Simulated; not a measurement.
**Molecular dynamics, with input and output: EuNi5 (part 1 of 8)**

System: EuNi5 (disordered cell, 18 atoms in the cell).
Method: DFT PBEsol, scalar-relativistic, plane waves, PAW, spin-polarised.

It belongs to a series of runs on one base structure; here: quench, thermostat set-point from 2040 to 300 K. Figures and captions count atoms from 1; the log counts them from 0 in places.

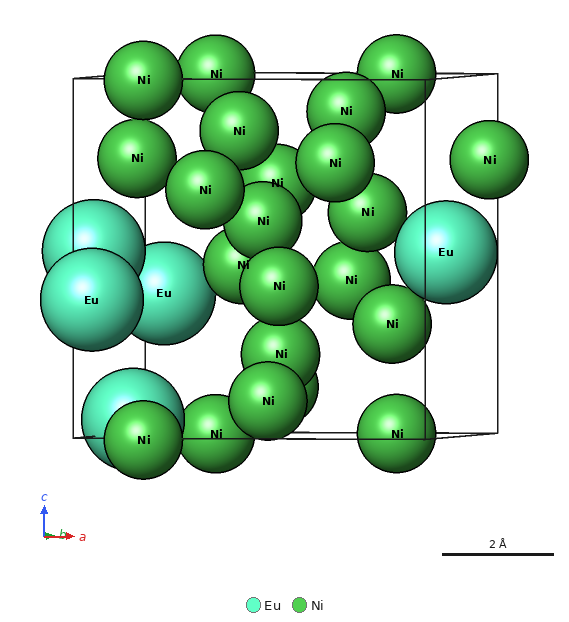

The structure as given in the input (spheres-only view of the cell of the calculation, seen at an oblique angle). An atom can appear more than once, as a periodic image.

Input:
```yaml
crystal:
  lattice:
    - [6.5105133239, 0.0, 0.0]
    - [0.0, 6.5105133239, 0.0]
    - [0.0, 0.0, 6.5105133239]
  atoms:
    - { symbol: Eu, position: [0.0867881394, 0.4065462218, 0.0447419817], spin: 7.1 }
    - { symbol: Eu, position: [0.9774436361, 0.3964588591, 0.5134987827], spin: 7.1 }
    - { symbol: Eu, position: [0.0566841193, 0.9845183222, 0.3856768028], spin: 7.1 }
    - { symbol: Ni, position: [0.6900787623, 0.7091940588, 0.6180913732], spin: 0.51 }
    - { symbol: Ni, position: [0.5867718122, 0.9878903174, 0.4245629248], spin: 0.51 }
    - { symbol: Ni, position: [0.7220241521, 0.1054952931, 0.7667442125], spin: 0.51 }
    - { symbol: Ni, position: [0.5265102519, 0.1290247033, 0.1030144426], spin: 0.51 }
    - { symbol: Ni, position: [0.4231653183, 0.7874813175, 0.1309364759], spin: 0.51 }
    - { symbol: Ni, position: [0.3509488892, 0.6350301266, 0.4728771727], spin: 0.51 }
    - { symbol: Ni, position: [0.7409071239, 0.8641372096, 0.000607868], spin: 0.51 }
    - { symbol: Ni, position: [0.0323983555, 0.726743808, 0.7655168454], spin: 0.51 }
    - { symbol: Ni, position: [0.6737741776, 0.4935997676, 0.902540402], spin: 0.51 }
    - { symbol: Ni, position: [0.5022036028, 0.42179564, 0.2274943538], spin: 0.51 }
    - { symbol: Ni, position: [0.7623484362, 0.6983044659, 0.3081427322], spin: 0.51 }
    - { symbol: Ni, position: [0.3792249229, 0.9758787071, 0.692896842], spin: 0.51 }
    - { symbol: Ni, position: [0.3443939861, 0.619081472, 0.8457450176], spin: 0.51 }
    - { symbol: Ni, position: [0.2020840118, 0.9872051775, 0.9960140768], spin: 0.51 }
    - { symbol: Ni, position: [0.4716969213, 0.324777045, 0.6004694258], spin: 0.51 }
basis:
  ecutwfc: 420
kpoints:
  mp_grid: { grid: [1, 1, 1] }
hamiltonian:
  xc: pbesol
scf:
  occupations: { method: gaussian, width: 0.1 }
  lower_state_search: "off"
  convergence: { dr2_threshold: 1.0e-06 }
output:
  forces: true
  stress: true
  eigenvalues: true
  populations: true
magnetization:
  spin_polarized: true
md:
  timestep: 3.0
  n_steps: 117
  ensemble: nvt_langevin
  friction: 0.04
  temperature: 2040
  initial_velocities: maxwell_boltzmann
  seed: 859182
  temperature_schedule: [{ n_steps: 117, end_temperature: 300 }]
```

Run on 8 threads of Arm Neoverse V2, 24 GiB of memory available, shared host.

Launched with:
```bash
dft run input.yaml --threads 8 --pin off --max-ram 14336MiB --backend cpu --events-out ev --progress --plain --runs-dir out
```

Log:
```
Warning: md: disabling space-group detection — thermal motion breaks the input geometry's symmetry, so no spatial operation reduces the k-mesh or symmetrises the density; time reversal is kept, so that k and −k are solved as one point where they differ and the mesh holds both, and exact exchange and, on two spinor components, a DFT+U term hold to it where the run has them: on two components no moment then forms, and a state that bears one, which a typed moment (crystal.atoms[].spin; refused beside efield: under a hybrid functional) reaches, can lie lower, under hf by electronvolts; crystal.symmetry.detect: false (a key that needs symmetry detection or time reversal refuses this as the deck is read) with time_reversal: false beside it drops time reversal too
Warning: scf.convergence.dr2_threshold = 1e-6 eV is looser than this run's default, which is 1e-7 eV or tighter. The error in the forces grows as the threshold's square root, so leave the key out unless less accurate forces are enough
Warning: output.stress: scf.convergence.dr2_threshold = 1e-6 eV is looser than the 1.8e-9 eV advised for a printed stress (1e-10 eV for each atom of the cell: 18). What an SCF threshold leaves in a stress goes as its square root, and in the free energy as the threshold itself, and one threshold admits the most on a small cell: of the crystals measured, under no hybrid functional and no lock of the moments, on runs that ended without the residual-converged pass, on stresses that held no estimate of that error, the worst erred by over 100 MPa in a component at 1e-7 eV an atom and by under 5 at 1e-10. Set scf.convergence.dr2_threshold to 1.8e-9 eV or tighter. The threshold is an SCF's pass mark: one that does not reach it within its budget of iterations ends unconverged, or closes short of it on a stop that the run arms, and scf.convergence.dr2_threshold's page says what that costs each kind of run
Eu: projections on atomic orbitals take those of the free atom [Kr 4d10] 4f7 5s2 5p6 5d0 6s2, of charge +0.00 (hamiltonian.pseudopotentials.projection_atoms); the dataset's partial waves leave at most 1.0e-3 of an orbital's norm unspanned inside its sphere
Engine: dft, aarch64-unknown-linux-gnu
Pseudopotentials: kind: paw
Pseudopotential: Eu, paw, valence charge 17, recommended cutoff 420 eV (normal), Eu.paw
Pseudopotential: Ni, paw, valence charge 18, recommended cutoff 420 eV (normal), Ni.paw
Functional definition: PBEsol
  exchange = pbesol_x
  correlation = pbesol_c
Crystal: 18 atoms, lattice volume = 275.960 Å³
Basis set: ecut = 420 eV, 5449 PW (Γ), exchange–correlation on 90×90×90 points (8 copies of the dense FFT grid, shifted against one another)
Bands: 210, of which v1, the nominal top of the filled ones, is band 161 counted from 1 (160 counted from 0)
Symmetry: 1 space group operations
k-points: 1
Non-local potential: Eu, projectors of the file, l = 0: 3, l = 1: 2, l = 2: 2, l = 3: 3
Non-local potential: Ni, projectors of the file, l = 0: 3, l = 1: 2, l = 2: 3, l = 3: 1
PAW form: soft (Blöchl's): semilocal exchange-correlation on the pseudo side does not see the compensation charge
PAW frozen core: Eu, regenerated for the run's functional, and the local potential with it (the file was generated under x = pbe(κ = 0.804, μ = 0.2195149727645171), c = pbe(β = 0.06672455060314922))
PAW frozen core: Ni, regenerated for the run's functional, and the local potential with it (the file was generated under x = pbe(κ = 0.804, μ = 0.2195149727645171), c = pbe(β = 0.06672455060314922))
PAW one-centre angular grid: Eu, 590 points (default); XC on 64 Gauss nodes
PAW one-centre angular grid: Ni, 590 points (default); XC on 64 Gauss nodes
Initial density: superposition of atomic densities (chi_scale 0.1, normalization cell)
Starting moments: Σ|m| = 28.95 μB on 18 of 18 sites
Initial wavefunctions: pseudopotential atomic-orbital guess
Functional: x = pbesol(κ = 0.804, μ = 0.12345679012345678), c = pbesol(β = 0.046)
SCF iter   1: F=—  HF=-113062.088967 eV  |F-HF|=—  |Δ(HF+E_count)|=         —  Δρ=2.19e-1 (↑2.19e-1 ↓2.18e-1)  dr2=5.12e2  dr2_m=3.64e1  M=13.007 μB ∫|m|=13.559 μB  β_m=0.30  ethr=3.10e-3  ⟨swp⟩=5.0  Hψ=1298  notcnv=0  defer=16
preconditioner: auto → Kerker (q_TF=auto, 2.798 Å⁻¹)  [metal: Δε(μ)=0.033 eV  Ē_g=7.894 eV  σ=0.100 eV  W_gap=0.19  n_scr=92 (ndim 8)  ℏωp=31.2 eV  f_vac=0.000  D(μ)=52.23/eV (n_scr^D=924)]
spin=Collinear: Kerker preconditioning applied to the charge; magnetization (m = ρ↑ − ρ↓) channel mixes plain (no charge-response kernel on spin).
SCF iter   2: F=—  HF=-113216.564694 eV  |F-HF|=—  |Δ(HF+E_count)|=    1.54e2  Δρ=5.36e-1 (↑3.32e-1 ↓5.36e-1)  dr2=2.20e3  dr2_m=5.89e1  M=14.885 μB ∫|m|=15.032 μB  β_m=0.30  ethr=3.10e-3  ⟨swp⟩=4.0  Hψ=1329  notcnv=0  defer=57
SCF iter   3: F=—  HF=-113076.831001 eV  |F-HF|=—  |Δ(HF+E_count)|=    1.40e2  Δρ=3.11e-1 (↑3.11e-1 ↓3.02e-1)  dr2=1.12e3  dr2_m=2.35e1  M=13.024 μB ∫|m|=13.219 μB  β_m=0.30  ethr=3.10e-3  ⟨swp⟩=4.0  Hψ=1086  notcnv=0  defer=54
SCF iter   4: F=—  HF=-113055.538209 eV  |F-HF|=—  |Δ(HF+E_count)|=    2.13e1  Δρ=2.21e-1 (↑2.21e-1 ↓1.98e-1)  dr2=1.66e1  dr2_m=1.08e2  M=25.203 μB ∫|m|=25.422 μB  β_m=0.30  ethr=3.10e-3  ⟨swp⟩=5.0  Hψ=797  notcnv=0  defer=65
SCF iter   5: F=—  HF=-113059.707122 eV  |F-HF|=—  |Δ(HF+E_count)|=    4.17e0  Δρ=2.44e-1 (↑2.44e-1 ↓1.59e-1)  dr2=1.63e2  dr2_m=7.90e1  M=21.134 μB ∫|m|=21.474 μB  β_m=0.30  ethr=3.10e-3  ⟨swp⟩=4.0  Hψ=681  notcnv=0  defer=55
SCF iter   6: F=—  HF=-113066.680770 eV  |F-HF|=—  |Δ(HF+E_count)|=    6.97e0  Δρ=2.42e-1 (↑2.42e-1 ↓1.36e-1)  dr2=3.77e2  dr2_m=2.53e1  M=18.080 μB ∫|m|=18.437 μB  β_m=0.30  ethr=3.10e-3  ⟨swp⟩=6.0  Hψ=995  notcnv=0  defer=55
SCF iter   7: F=—  HF=-113060.950352 eV  |F-HF|=—  |Δ(HF+E_count)|=    5.73e0  Δρ=1.78e-1 (↑1.78e-1 ↓1.22e-1)  dr2=2.14e2  dr2_m=1.89e1  M=19.464 μB ∫|m|=19.955 μB  β_m=0.30  ethr=3.10e-3  ⟨swp⟩=6.5  Hψ=1471  notcnv=0  defer=62
SCF iter   8: F=—  HF=-113059.223150 eV  |F-HF|=—  |Δ(HF+E_count)|=    1.73e0  Δρ=1.54e-1 (↑1.54e-1 ↓1.16e-1)  dr2=1.55e1  dr2_m=4.34e1  M=27.491 μB ∫|m|=27.707 μB  β_m=1.00  ethr=3.10e-3  ⟨swp⟩=6.0  Hψ=857  notcnv=0  defer=60
SCF iter   9: F=—  HF=-113055.214739 eV  |F-HF|=—  |Δ(HF+E_count)|=    4.01e0  Δρ=5.51e-2 (↑5.51e-2 ↓3.98e-2)  dr2=1.61e1  dr2_m=2.65e0  M=28.316 μB ∫|m|=28.620 μB  β_m=0.30  ethr=3.10e-3  ⟨swp⟩=5.0  Hψ=775  notcnv=0  defer=61
SCF iter  10: F=—  HF=-113059.082261 eV  |F-HF|=—  |Δ(HF+E_count)|=    3.87e0  Δρ=4.80e-2 (↑4.80e-2 ↓2.79e-2)  dr2=1.18e1  dr2_m=1.70e0  M=28.713 μB ∫|m|=29.069 μB  β_m=0.30  ethr=3.10e-3  ⟨swp⟩=3.5  Hψ=585  notcnv=0  defer=59
Mixer restart at iter 10: flushing history
spin-set hold released at iteration 10 (site moments contracting): the magnetisation degrees of freedom join the quasi-Newton model from the next iteration; the mixer history was flushed
SCF iter  11: F=—  HF=-113060.634781 eV  |F-HF|=—  |Δ(HF+E_count)|=    1.55e0  Δρ=1.11e-1 (↑1.11e-1 ↓6.04e-2)  dr2=5.57e1  dr2_m=8.94e0  M=21.689 μB ∫|m|=22.292 μB  β_m=0.17  ethr=3.10e-3  ⟨swp⟩=5.5  Hψ=833  notcnv=0  defer=59  recentre
SCF iter  12: F=—  HF=-113060.415655 eV  |F-HF|=—  |Δ(HF+E_count)|=   2.19e-1  Δρ=4.62e-2 (↑4.62e-2 ↓2.74e-2)  dr2=1.13e1  dr2_m=1.58e0  M=28.836 μB ∫|m|=29.225 μB  β_m=0.06  ethr=3.10e-3  ⟨swp⟩=5.5  Hψ=843  notcnv=0  defer=54
SCF iter  13: F=—  HF=-113060.339671 eV  |F-HF|=—  |Δ(HF+E_count)|=   7.60e-2  Δρ=3.66e-2 (↑3.66e-2 ↓2.13e-2)  dr2=6.40e0  dr2_m=1.09e0  M=28.558 μB ∫|m|=28.959 μB  β_m=0.10  ethr=3.10e-3  ⟨swp⟩=5.0  Hψ=514  notcnv=0  defer=53
SCF iter  14: F=—  HF=-113061.135713 eV  |F-HF|=—  |Δ(HF+E_count)|=   7.96e-1  Δρ=3.84e-2 (↑3.84e-2 ↓9.58e-3)  dr2=4.90e0  dr2_m=1.00e0  M=27.690 μB ∫|m|=28.170 μB  β_m=0.27  ethr=1.99e-3  ⟨swp⟩=5.0  Hψ=620  notcnv=0  defer=64
SCF iter  15: F=—  HF=-113061.378260 eV  |F-HF|=—  |Δ(HF+E_count)|=   2.43e-1  Δρ=3.55e-2 (↑2.69e-2 ↓3.55e-2)  dr2=7.91e0  dr2_m=8.63e-1  M=28.786 μB ∫|m|=29.287 μB  β_m=0.23  ethr=1.53e-3  ⟨swp⟩=6.5  Hψ=538  notcnv=0  defer=63
SCF iter  16: F=—  HF=-113061.496129 eV  |F-HF|=—  |Δ(HF+E_count)|=   1.18e-1  Δρ=1.12e-1 (↑1.12e-1 ↓1.95e-2)  dr2=4.10e1  dr2_m=8.10e0  M=24.932 μB ∫|m|=25.605 μB  β_m=0.62  ethr=1.53e-3  ⟨swp⟩=3.5  Hψ=546  notcnv=0  defer=65  recentre
SCF iter  17: F=—  HF=-113061.351112 eV  |F-HF|=—  |Δ(HF+E_count)|=   1.45e-1  Δρ=2.77e-2 (↑2.77e-2 ↓1.91e-2)  dr2=3.96e0  dr2_m=6.53e-1  M=28.687 μB ∫|m|=29.235 μB  β_m=0.49  ethr=1.53e-3  ⟨swp⟩=5.0  Hψ=508  notcnv=0  defer=64
SCF iter  18: F=—  HF=-113061.340425 eV  |F-HF|=—  |Δ(HF+E_count)|=   1.07e-2  Δρ=2.70e-2 (↑2.70e-2 ↓2.34e-2)  dr2=4.59e0  dr2_m=7.02e-1  M=28.834 μB ∫|m|=29.396 μB  β_m=0.11  ethr=1.23e-3  ⟨swp⟩=4.5  Hψ=491  notcnv=0  defer=65
SCF iter  19: F=—  HF=-113061.234717 eV  |F-HF|=—  |Δ(HF+E_count)|=   1.06e-1  Δρ=8.30e-2 (↑8.30e-2 ↓2.18e-2)  dr2=2.46e1  dr2_m=4.57e0  M=25.041 μB ∫|m|=25.744 μB  β_m=0.19  ethr=1.23e-3  ⟨swp⟩=5.5  Hψ=533  notcnv=0  defer=67  recentre
SCF iter  20: F=—  HF=-113061.216886 eV  |F-HF|=—  |Δ(HF+E_count)|=   1.78e-2  Δρ=2.17e-2 (↑2.17e-2 ↓1.82e-2)  dr2=2.80e0  dr2_m=4.67e-1  M=28.731 μB ∫|m|=29.290 μB  β_m=0.18  ethr=1.23e-3  ⟨swp⟩=5.5  Hψ=856  notcnv=0  defer=58
SCF iter  21: F=—  HF=-113061.202189 eV  |F-HF|=—  |Δ(HF+E_count)|=   1.47e-2  Δρ=2.17e-2 (↑2.17e-2 ↓1.02e-2)  dr2=1.85e0  dr2_m=3.69e-1  M=28.423 μB ∫|m|=29.008 μB  β_m=0.21  ethr=8.72e-4  ⟨swp⟩=4.0  Hψ=456  notcnv=0  defer=63
SCF iter  22: F=—  HF=-113061.148474 eV  |F-HF|=—  |Δ(HF+E_count)|=   5.37e-2  Δρ=1.89e-2 (↑1.89e-2 ↓1.18e-2)  dr2=1.71e0  dr2_m=3.25e-1  M=28.653 μB ∫|m|=29.238 μB  β_m=0.13  ethr=5.77e-4  ⟨swp⟩=3.5  Hψ=487  notcnv=0  defer=63
SCF iter  23: F=—  HF=-113061.116030 eV  |F-HF|=—  |Δ(HF+E_count)|=   3.24e-2  Δρ=1.56e-2 (↑1.56e-2 ↓6.28e-3)  dr2=9.21e-1  dr2_m=1.77e-1  M=28.048 μB ∫|m|=28.666 μB  β_m=0.18  ethr=5.34e-4  ⟨swp⟩=5.0  Hψ=502  notcnv=0  defer=60
SCF iter  24: F=—  HF=-113061.103748 eV  |F-HF|=—  |Δ(HF+E_count)|=   1.23e-2  Δρ=1.68e-2 (↑1.68e-2 ↓5.28e-3)  dr2=9.79e-1  dr2_m=1.86e-1  M=27.541 μB ∫|m|=28.186 μB  β_m=0.13  ethr=2.87e-4  ⟨swp⟩=8.0  Hψ=539  notcnv=0  defer=59
SCF iter  25: F=—  HF=-113061.081320 eV  |F-HF|=—  |Δ(HF+E_count)|=   2.24e-2  Δρ=8.27e-3 (↑8.27e-3 ↓3.32e-3)  dr2=2.66e-1  dr2_m=5.18e-2  M=27.906 μB ∫|m|=28.543 μB  β_m=0.14  ethr=2.87e-4  ⟨swp⟩=6.0  Hψ=461  notcnv=0  defer=58
SCF iter  26: F=—  HF=-113061.073428 eV  |F-HF|=—  |Δ(HF+E_count)|=   7.89e-3  Δρ=8.31e-3 (↑8.31e-3 ↓2.61e-3)  dr2=2.34e-1  dr2_m=4.71e-2  M=27.685 μB ∫|m|=28.328 μB  β_m=0.18  ethr=8.28e-5  ⟨swp⟩=4.5  Hψ=408  notcnv=0  defer=60
SCF iter  27: F=—  HF=-113061.073975 eV  |F-HF|=—  |Δ(HF+E_count)|=   5.47e-4  Δρ=5.55e-3 (↑5.55e-3 ↓5.52e-3)  dr2=2.33e-1  dr2_m=3.00e-2  M=27.899 μB ∫|m|=28.541 μB  β_m=0.13  ethr=7.28e-5  ⟨swp⟩=3.0  Hψ=512  notcnv=0  defer=61
SCF iter  28: F=—  HF=-113061.072178 eV  |F-HF|=—  |Δ(HF+E_count)|=   1.80e-3  Δρ=8.33e-3 (↑8.33e-3 ↓1.57e-3)  dr2=2.27e-1  dr2_m=4.41e-2  M=27.571 μB ∫|m|=28.233 μB  β_m=0.16  ethr=7.26e-5  ⟨swp⟩=4.5  Hψ=549  notcnv=0  defer=58
SCF iter  29: F=—  HF=-113061.068473 eV  |F-HF|=—  |Δ(HF+E_count)|=   3.70e-3  Δρ=2.74e-3 (↑2.74e-3 ↓9.70e-4)  dr2=2.43e-2  dr2_m=5.39e-3  M=27.714 μB ∫|m|=28.372 μB  β_m=0.21  ethr=7.06e-5  ⟨swp⟩=4.0  Hψ=384  notcnv=0  defer=58
SCF iter  30: F=—  HF=-113061.068039 eV  |F-HF|=—  |Δ(HF+E_count)|=   4.35e-4  Δρ=1.63e-3 (↑9.77e-4 ↓1.63e-3)  dr2=1.25e-2  dr2_m=1.93e-3  M=27.751 μB ∫|m|=28.413 μB  β_m=0.20  ethr=7.58e-6  ⟨swp⟩=1.5  Hψ=600  notcnv=0  defer=58
SCF iter  31: F=—  HF=-113061.068350 eV  |F-HF|=—  |Δ(HF+E_count)|=   3.12e-4  Δρ=1.57e-3 (↑1.57e-3 ↓1.51e-3)  dr2=1.78e-2  dr2_m=1.91e-3  M=27.667 μB ∫|m|=28.339 μB  β_m=0.16  ethr=3.91e-6  ⟨swp⟩=4.0  Hψ=398  notcnv=0  defer=58
SCF iter  32: F=—  HF=-113061.068242 eV  |F-HF|=—  |Δ(HF+E_count)|=   1.08e-4  Δρ=1.53e-3 (↑1.53e-3 ↓8.74e-4)  dr2=1.03e-2  dr2_m=1.87e-3  M=27.785 μB ∫|m|=28.458 μB  β_m=0.12  ethr=3.91e-6  ⟨swp⟩=2.5  Hψ=379  notcnv=0  defer=58
SCF iter  33: F=—  HF=-113061.067988 eV  |F-HF|=—  |Δ(HF+E_count)|=   2.55e-4  Δρ=5.58e-4 (↑5.58e-4 ↓3.31e-4)  dr2=1.21e-3  dr2_m=2.83e-4  M=27.691 μB ∫|m|=28.367 μB  β_m=0.14  ethr=3.20e-6  ⟨swp⟩=1.5  Hψ=361  notcnv=0  defer=58
SCF iter  34: F=—  HF=-113061.067964 eV  |F-HF|=—  |Δ(HF+E_count)|=   2.39e-5  Δρ=4.04e-4 (↑4.04e-4 ↓2.93e-4)  dr2=8.23e-4  dr2_m=1.57e-4  M=27.694 μB ∫|m|=28.371 μB  β_m=0.15  ethr=3.78e-7  ⟨swp⟩=1.5  Hψ=533  notcnv=0  defer=58
SCF iter  35: F=—  HF=-113061.067870 eV  |F-HF|=—  |Δ(HF+E_count)|=   9.37e-5  Δρ=5.43e-4 (↑5.43e-4 ↓2.90e-4)  dr2=1.31e-3  dr2_m=2.31e-4  M=27.690 μB ∫|m|=28.368 μB  β_m=0.19  ethr=2.57e-7  ⟨swp⟩=1.5  Hψ=392  notcnv=0  defer=58
SCF iter  36: F=—  HF=-113061.067852 eV  |F-HF|=—  |Δ(HF+E_count)|=   1.79e-5  Δρ=3.49e-4 (↑3.49e-4 ↓2.74e-4)  dr2=6.08e-4  dr2_m=1.20e-4  M=27.705 μB ∫|m|=28.382 μB  β_m=0.17  ethr=2.57e-7  ⟨swp⟩=1.0  Hψ=358  notcnv=0  defer=58
SCF iter  37: F=—  HF=-113061.067850 eV  |F-HF|=—  |Δ(HF+E_count)|=   2.07e-6  Δρ=2.17e-4 (↑1.71e-4 ↓2.17e-4)  dr2=2.93e-4  dr2_m=3.91e-5  M=27.704 μB ∫|m|=28.381 μB  β_m=0.15  ethr=1.89e-7  ⟨swp⟩=1.0  Hψ=358  notcnv=0  defer=58
SCF iter  38: F=—  HF=-113061.067843 eV  |F-HF|=—  |Δ(HF+E_count)|=   6.73e-6  Δρ=2.31e-4 (↑2.31e-4 ↓1.13e-4)  dr2=1.73e-4  dr2_m=4.70e-5  M=27.709 μB ∫|m|=28.387 μB  β_m=0.29  ethr=9.13e-8  ⟨swp⟩=1.0  Hψ=358  notcnv=0  defer=58
SCF iter  39: F=—  HF=-113061.067870 eV  |F-HF|=—  |Δ(HF+E_count)|=   2.64e-5  Δρ=6.22e-4 (↑6.22e-4 ↓1.51e-4)  dr2=1.31e-3  dr2_m=2.56e-4  M=27.699 μB ∫|m|=28.376 μB  β_m=0.13  ethr=5.40e-8  ⟨swp⟩=2.0  Hψ=388  notcnv=0  defer=58  recentre
SCF iter  40: F=—  HF=-113061.067849 eV  |F-HF|=—  |Δ(HF+E_count)|=   2.05e-5  Δρ=1.33e-4 (↑1.22e-4 ↓1.33e-4)  dr2=1.03e-4  dr2_m=2.28e-5  M=27.707 μB ∫|m|=28.384 μB  β_m=0.18  ethr=5.40e-8  ⟨swp⟩=1.5  Hψ=383  notcnv=0  defer=58
SCF iter  41: F=—  HF=-113061.067851 eV  |F-HF|=—  |Δ(HF+E_count)|=   2.24e-6  Δρ=1.60e-4 (↑1.60e-4 ↓1.39e-4)  dr2=1.40e-4  dr2_m=2.26e-5  M=27.699 μB ∫|m|=28.376 μB  β_m=0.15  ethr=3.21e-8  ⟨swp⟩=2.0  Hψ=396  notcnv=0  defer=58
SCF iter  42: F=—  HF=-113061.067848 eV  |F-HF|=—  |Δ(HF+E_count)|=   3.08e-6  Δρ=9.79e-5 (↑9.79e-5 ↓6.91e-5)  dr2=5.14e-5  dr2_m=9.91e-6  M=27.706 μB ∫|m|=28.383 μB  β_m=0.20  ethr=3.21e-8  ⟨swp⟩=1.0  Hψ=358  notcnv=0  defer=58
SCF iter  43: F=—  HF=-113061.067846 eV  |F-HF|=—  |Δ(HF+E_count)|=   1.91e-6  Δρ=1.41e-4 (↑1.41e-4 ↓8.22e-5)  dr2=6.79e-5  dr2_m=1.86e-5  M=27.696 μB ∫|m|=28.374 μB  β_m=0.20  ethr=1.60e-8  ⟨swp⟩=1.5  Hψ=359  notcnv=0  defer=58
SCF iter  44: F=—  HF=-113061.067846 eV  |F-HF|=—  |Δ(HF+E_count)|=   2.73e-7  Δρ=9.69e-5 (↑9.69e-5 ↓5.44e-5)  dr2=3.23e-5  dr2_m=8.66e-6  M=27.698 μB ∫|m|=28.376 μB  β_m=0.22  ethr=1.60e-8  ⟨swp⟩=1.5  Hψ=359  notcnv=0  defer=58
SCF iter  45: F=—  HF=-113061.067847 eV  |F-HF|=—  |Δ(HF+E_count)|=   2.95e-7  Δρ=8.44e-5 (↑8.44e-5 ↓6.40e-5)  dr2=3.23e-5  dr2_m=7.80e-6  M=27.696 μB ∫|m|=28.374 μB  β_m=0.23  ethr=1.00e-8  ⟨swp⟩=1.5  Hψ=359  notcnv=0  defer=58
```

Cost: the PBEsol dynamics run behind this (18 atoms in its input) needed 9.2 min of wall time on 8 threads of Arm Neoverse V2. The machine was shared with other jobs. The program was a development build.
